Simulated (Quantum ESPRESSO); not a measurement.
**AlN (3C polytype, cell built by hand): band edges, effective masses and transport**

Aim: where do the bands of AlN (3C polytype, cell built by hand) have their extrema, how heavy are electrons and holes, and what Seebeck coefficient follows?

Calculated with Quantum ESPRESSO 7.5; DFT PBEsol, scalar-relativistic, plane waves, GBRV ultrasoft pseudopotentials.

The structure was built from a prototype and need not be the compound's stable phase.

## 1. Starting point

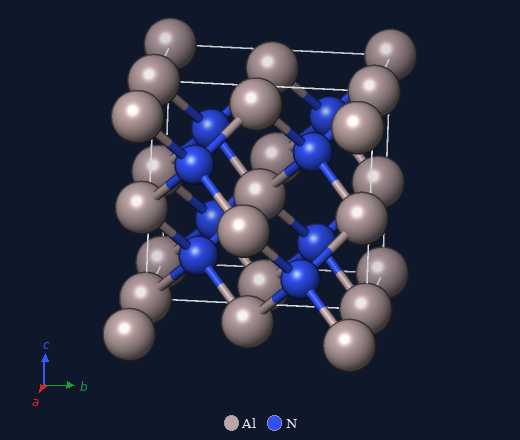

The cell as given, slightly off an axis (aluminium light grey, nitrogen blue). 2×1×1 cells are drawn. This picture shows the conventional cell, with its axes. Bonds to atoms that aren't drawn are left out. Some periodic images of atoms are drawn too.

## 2. A first look on a coarse mesh

A cheap first run: it tells metal from semiconductor and sets the mesh and the occupations of what follows.

probe.in

```
&control
   calculation = 'scf'
   prefix = 'x'
   outdir = './tmp'
   pseudo_dir = './pseudo'
   tprnfor = .true.
   tstress = .true.
   verbosity = 'high'
/
&system
   ibrav = 0
   nat = 2
   ntyp = 2
   ecutwfc = 45.0
   ecutrho = 270.0
   occupations = 'smearing'
   smearing = 'gaussian'
   degauss = 0.01
/
&electrons
   conv_thr = 1.0d-07
   mixing_beta = 0.7
   electron_maxstep = 100
/
ATOMIC_SPECIES
 Al     26.9815  Al.upf
 N      14.0070  N.upf
CELL_PARAMETERS angstrom
     0.000000000    2.200516000    2.200516000
     2.200516000    0.000000000    2.200516000
     2.200516000    2.200516000    0.000000000
ATOMIC_POSITIONS crystal
 Al     0.000000000   0.000000000   0.000000000
 N      0.750000000   0.750000000   0.750000000
K_POINTS automatic
 8 8 8 0 0 0
```

Run with:

```console
> OMP_NUM_THREADS=1 mpirun -n 4 pw.x -nk 4 -in probe.in > probe.out
```

The log of the run:

```text
Program PWSCF v.7.5

     This program is part of the open-source Quantum ESPRESSO suite
     for quantum simulation of materials; please cite
         "P. Giannozzi et al., J. Phys.:Condens. Matter 21 395502 (2009);
         "P. Giannozzi et al., J. Phys.:Condens. Matter 29 465901 (2017);
         "P. Giannozzi et al., J. Chem. Phys. 152 154105 (2020);
     in publications or presentations arising from this work. More details at

     Message from routine setup:
     using ibrav=0 with symmetry is DISCOURAGED, use correct ibrav instead

     G-vector sticks info
     --------------------
     sticks:   dense  smooth     PW     G-vecs:    dense   smooth      PW
     Sum         649     433    139                10849     5961    1067

     Using Slab Decomposition

     bravais-lattice index     =            0
     lattice parameter (alat)  =       5.8808  a.u.
     unit-cell volume          =     143.8137 (a.u.)^3
     number of atoms/cell      =            2
     number of atomic types    =            2
     number of electrons       =         8.00
     number of Kohn-Sham states=            8
     kinetic-energy cutoff     =      45.0000  Ry
     charge density cutoff     =     270.0000  Ry
     scf convergence threshold =      1.0E-07
     mixing beta               =       0.7000
     number of iterations used =            8  plain     mixing
     Exchange-correlation= SLA  PW   PSX  PSC
                           (   1   4  10   8   0   0   0)

     celldm(1)=   5.880827  celldm(2)=   0.000000  celldm(3)=   0.000000
     celldm(4)=   0.000000  celldm(5)=   0.000000  celldm(6)=   0.000000

     crystal axes: (cart. coord. in units of alat)
               a(1) = (   0.000000   0.707107   0.707107 )
               a(2) = (   0.707107   0.000000   0.707107 )
               a(3) = (   0.707107   0.707107   0.000000 )

     reciprocal axes: (cart. coord. in units 2 pi/alat)
               b(1) = ( -0.707107  0.707107  0.707107 )
               b(2) = (  0.707107 -0.707107  0.707107 )
               b(3) = (  0.707107  0.707107 -0.707107 )

     PseudoPot. # 1 for Al read from file:
     ./pseudo/Al.upf
     Pseudo is Ultrasoft + core correction, Zval =  3.0
     Using radial grid of  893 points,  3 beta functions with:
                l(1) =   0
                l(2) =   1
                l(3) =   2
     Q(r) pseudized with  8 coefficients,  rinner =    0.900   0.900   0.900
                                                       0.900   0.900

     PseudoPot. # 2 for N  read from file:
     ./pseudo/N.upf
     Pseudo is Ultrasoft + core correction, Zval =  5.0
     Using radial grid of  729 points,  4 beta functions with:
                l(1) =   0
                l(2) =   0
                l(3) =   1
                l(4) =   1
     Q(r) pseudized with  8 coefficients,  rinner =    0.900   0.900   0.900

     atomic species   valence    mass     pseudopotential
     Al                3.00    26.98150     Al( 1.00)
     N                 5.00    14.00700     N ( 1.00)

     24 Sym. Ops. (no inversion) found

                                    s                        frac. trans.

      isym =  1     identity

 cryst.   s( 1) = (     1          0          0      )
                  (     0          1          0      )
                  (     0          0          1      )

 cart.    s( 1) = (  1.0000000 -0.0000000  0.0000000 )
                  ( -0.0000000  1.0000000  0.0000000 )
                  ( -0.0000000  0.0000000  1.0000000 )

      isym =  2     180 deg rotation - cart. axis [0,0,1]

 cryst.   s( 2) = (     0          1         -1      )
                  (     1          0         -1      )
                  (     0          0         -1      )

 cart.    s( 2) = ( -1.0000000  0.0000000  0.0000000 )
                  (  0.0000000 -1.0000000  0.0000000 )
                  (  0.0000000 -0.0000000  1.0000000 )

      isym =  3     180 deg rotation - cart. axis [0,1,0]

 cryst.   s( 3) = (     0         -1          1      )
                  (     0         -1          0      )
                  (     1         -1          0      )

 cart.    s( 3) = ( -1.0000000 -0.0000000 -0.0000000 )
                  (  0.0000000  1.0000000 -0.0000000 )
                  (  0.0000000  0.0000000 -1.0000000 )

      isym =  4     180 deg rotation - cart. axis [1,0,0]

 cryst.   s( 4) = (    -1          0          0      )
                  (    -1          0          1      )
                  (    -1          1          0      )

 cart.    s( 4) = (  1.0000000  0.0000000 -0.0000000 )
                  ( -0.0000000 -1.0000000 -0.0000000 )
                  ( -0.0000000 -0.0000000 -1.0000000 )

      isym =  5     120 deg rotation - cart. axis [-1,-1,-1]

 cryst.   s( 5) = (     0          0          1      )
[...]
cart.    s( 5) = (  0.0000000  1.0000000 -0.0000000 )
[...]
isym =  6     120 deg rotation - cart. axis [-1,1,1]

 cryst.   s( 6) = (     1         -1          0      )
[...]
cart.    s( 6) = ( -0.0000000 -1.0000000 -0.0000000 )
[...]
isym =  7     120 deg rotation - cart. axis [1,1,-1]

 cryst.   s( 7) = (    -1          1          0      )
[...]
cart.    s( 7) = ( -0.0000000  1.0000000  0.0000000 )
[...]
isym =  8     120 deg rotation - cart. axis [1,-1,1]

 cryst.   s( 8) = (     0          0         -1      )
[...]
cart.    s( 8) = (  0.0000000 -1.0000000  0.0000000 )
[...]
isym =  9     120 deg rotation - cart. axis [1,1,1]

 cryst.   s( 9) = (     0          1          0      )
[...]
cart.    s( 9) = ( -0.0000000  0.0000000  1.0000000 )
[...]
isym = 10     120 deg rotation - cart. axis [-1,1,-1]

 cryst.   s(10) = (    -1          0          1      )
[...]
cart.    s(10) = (  0.0000000 -0.0000000  1.0000000 )
[...]
isym = 11     120 deg rotation - cart. axis [1,-1,-1]

 cryst.   s(11) = (     1          0         -1      )
[...]
cart.    s(11) = (  0.0000000  0.0000000 -1.0000000 )
[...]
isym = 12     120 deg rotation - cart. axis [-1,-1,1]

 cryst.   s(12) = (     0         -1          0      )
[...]
cart.    s(12) = ( -0.0000000 -0.0000000 -1.0000000 )
[...]
isym = 13     inv. 180 deg rotation - cart. axis [1,1,0]

 cryst.   s(13) = (     1          0         -1      )
[...]
k = 0.3536 0.1768-0.1768 (   736 PWs)   bands (ev):

    -6.7217   2.1857   5.7880   5.8712  13.4727  16.0817  17.8798  18.7306

     occupation numbers
     1.0000   1.0000   1.0000   1.0000   0.0000   0.0000   0.0000   0.0000

          k =-0.2652-0.4419 0.4419 (   732 PWs)   bands (ev):

[...]
occupation numbers
[...]
k =-0.1768-0.3536 0.3536 (   735 PWs)   bands (ev):

[...]
occupation numbers
[...]
k =-0.0884-0.2652 0.2652 (   737 PWs)   bands (ev):

[...]
occupation numbers
[...]
k = 0.0000-0.1768 0.1768 (   737 PWs)   bands (ev):

[...]
occupation numbers
[...]
k = 0.3536 0.0000 0.0000 (   729 PWs)   bands (ev):

[...]
occupation numbers
[...]
k = 0.4419 0.0884-0.0884 (   728 PWs)   bands (ev):

[...]
occupation numbers
[...]
k =-0.1768-0.5303 0.5303 (   735 PWs)   bands (ev):

[...]
occupation numbers
[...]
k =-0.0884-0.4419 0.4419 (   728 PWs)   bands (ev):

[...]
occupation numbers
[...]
k = 0.0000-0.3536 0.3536 (   742 PWs)   bands (ev):

[...]
k = 0.5303-0.0000 0.0000 (   733 PWs)   bands (ev):

[...]
k =-0.0884-0.6187 0.6187 (   737 PWs)   bands (ev):

[...]
k = 0.0000-0.5303 0.5303 (   724 PWs)   bands (ev):

[...]
k =-0.7071 0.0000 0.0000 (   740 PWs)   bands (ev):

[...]
k = 0.3536 0.1768 0.0000 (   737 PWs)   bands (ev):

[...]
occupation numbers
[...]
k =-0.2652-0.4419 0.6187 (   734 PWs)   bands (ev):

[...]
occupation numbers
[...]
k =-0.1768-0.3536 0.5303 (   722 PWs)   bands (ev):

[...]
occupation numbers
[...]
k =-0.1768-0.5303 0.7071 (   734 PWs)   bands (ev):

[...]
occupation numbers
[...]
k =-0.0884-0.4419 0.6187 (   726 PWs)   bands (ev):

    -5.6472   2.2134   3.4923   4.7468  12.2726  16.7252  18.3240  19.6182

     occupation numbers
     1.0000   1.0000   1.0000   1.0000   0.0000   0.0000   0.0000   0.0000

          k = 0.0000-0.3536 0.5303 (   732 PWs)   bands (ev):

    -5.7609   2.2453   3.3207   5.1268  12.9911  16.4743  18.0782  19.4343

     occupation numbers
     1.0000   1.0000   1.0000   1.0000   0.0000   0.0000   0.0000   0.0000

          k =-0.7071 0.1768-0.0000 (   730 PWs)   bands (ev):

    -5.5506   2.0483   4.2011   4.2999  11.0458  15.9404  19.5985  20.1173

     occupation numbers
     1.0000   1.0000   1.0000   1.0000   0.0000   0.0000   0.0000   0.0000

          k =-0.7071 0.3536 0.0000 (   724 PWs)   bands (ev):

    -5.5205   2.8033   3.1891   3.8895  12.5260  17.7607  18.2296  18.2963

     occupation numbers
     1.0000   1.0000   1.0000   1.0000   0.0000   0.0000   0.0000   0.0000

     the Fermi energy is     8.8737 ev

!    total energy              =     -26.96805538 Ry
     estimated scf accuracy    <       0.00000005 Ry
     smearing contrib. (-TS)   =      -0.00000000 Ry
     internal energy E=F+TS    =     -26.96805538 Ry

     The total energy is F=E-TS. E is the sum of the following terms:
     one-electron contribution =      -1.19660770 Ry
     hartree contribution      =       5.62661480 Ry
     xc contribution           =      -9.76178694 Ry
     ewald contribution        =     -21.63627555 Ry

     convergence has been achieved in   7 iterations

     Forces acting on atoms (cartesian axes, Ry/au):

     atom    1 type  1   force =     0.00000000    0.00000000    0.00000000
     atom    2 type  2   force =     0.00000000    0.00000000    0.00000000
     The non-local contrib.  to forces
     atom    1 type  1   force =     0.00000000    0.00000000    0.00000000
     atom    2 type  2   force =    -0.00000000   -0.00000000    0.00000000
     The ionic contribution  to forces
     atom    1 type  1   force =     0.00000000   -0.00000000   -0.00000000
     atom    2 type  2   force =    -0.00000000   -0.00000000   -0.00000000
     The local contribution  to forces
     atom    1 type  1   force =     0.00000000    0.00000000   -0.00000000
     atom    2 type  2   force =     0.00000000    0.00000000    0.00000000
     The core correction contribution to forces
     atom    1 type  1   force =     0.00000000    0.00000000    0.00000000
     atom    2 type  2   force =     0.00000000    0.00000000   -0.00000000
     The Hubbard contrib.    to forces
     atom    1 type  1   force =     0.00000000    0.00000000    0.00000000
     atom    2 type  2   force =     0.00000000    0.00000000    0.00000000
     The SCF correction term to forces
     atom    1 type  1   force =     0.00000000   -0.00000000    0.00000000
     atom    2 type  2   force =     0.00000000   -0.00000000   -0.00000000

     Total force =     0.000000     Total SCF correction =     0.000000

     Computing stress (Cartesian axis) and pressure

          total   stress  (Ry/bohr**3)                   (kbar)     P=      -28.50
  -0.00019376  -0.00000000   0.00000000          -28.50       -0.00        0.00
  -0.00000000  -0.00019376   0.00000000           -0.00      -28.50        0.00
   0.00000000   0.00000000  -0.00019376            0.00        0.00      -28.50

     kinetic stress (kbar)   8807.61     -0.00     -0.00
                               -0.00   8807.61     -0.00
                               -0.00     -0.00   8807.61

     local   stress (kbar)  -3629.26     -0.00      0.00
                               -0.00  -3629.26      0.00
                                0.00      0.00  -3629.26

     nonloc. stress (kbar)   2645.60     -0.00     -0.00
                               -0.00   2645.60     -0.00
                               -0.00     -0.00   2645.60

     hartree stress (kbar)   1918.46      0.00     -0.00
                                0.00   1918.46     -0.00
                               -0.00     -0.00   1918.46

     exc-cor stress (kbar)    606.20     -0.00      0.00
                               -0.00    606.20      0.00
                                0.00      0.00    606.20

     corecor stress (kbar)  -2999.96      0.00      0.00
                                0.00  -2999.96      0.00
                                0.00      0.00  -2999.96

     ewald   stress (kbar)  -7377.15      0.00      0.00
                                0.00  -7377.15      0.00
                                0.00      0.00  -7377.15

     hubbard stress (kbar)      0.00      0.00      0.00
                                0.00      0.00      0.00
                                0.00      0.00      0.00

     DFT-D   stress (kbar)      0.00      0.00      0.00
[...]
XDM     stress (kbar)      0.00      0.00      0.00
[...]
dft-nl  stress (kbar)      0.00      0.00      0.00
                                0.00      0.00      0.00
                                0.00      0.00      0.00

     TS-vdW  stress (kbar)      0.00      0.00      0.00
                                0.00      0.00      0.00
                                0.00      0.00      0.00

     MDB     stress (kbar)      0.00      0.00      0.00
                                0.00      0.00      0.00
                                0.00      0.00      0.00

     3D-RISM stress (kbar)      0.00      0.00      0.00
                                0.00      0.00      0.00
                                0.00      0.00      0.00

     Writing all to output data dir ./tmp/x.save/ :
     XML data file, charge density, pseudopotentials, collected wavefunctions

   JOB DONE.
```

Wall time 3 s (4 MPI ranks of Intel Xeon at 2.70GHz, shared host); peak memory 0.08 GiB; 9 s of CPU time.

This step gave:

- free energy: -366.9191 eV
- energy per atom: -183.4595 eV
- volume per atom: 10.66 Å³
- pressure: -2.85 GPa
- gap on the ground-state mesh: 3.169 eV

The cell starts stretched (-2.9 GPa), and the mesh shows a gap of 3.17 eV.

(Part 1 of 5 ends here.)

[Launcher and loader lines and one remark on files are left out of these logs.]

[Logs are printed without paths, hosts, clocks, repeated set-up lines and the standing remarks that a program may print on its own settings, such as how far it seeks lower states.]

[Hosts, paths, dates, database ids (printed as entryN), source tags and the programs' standing remarks are cut or masked in the printed files.]
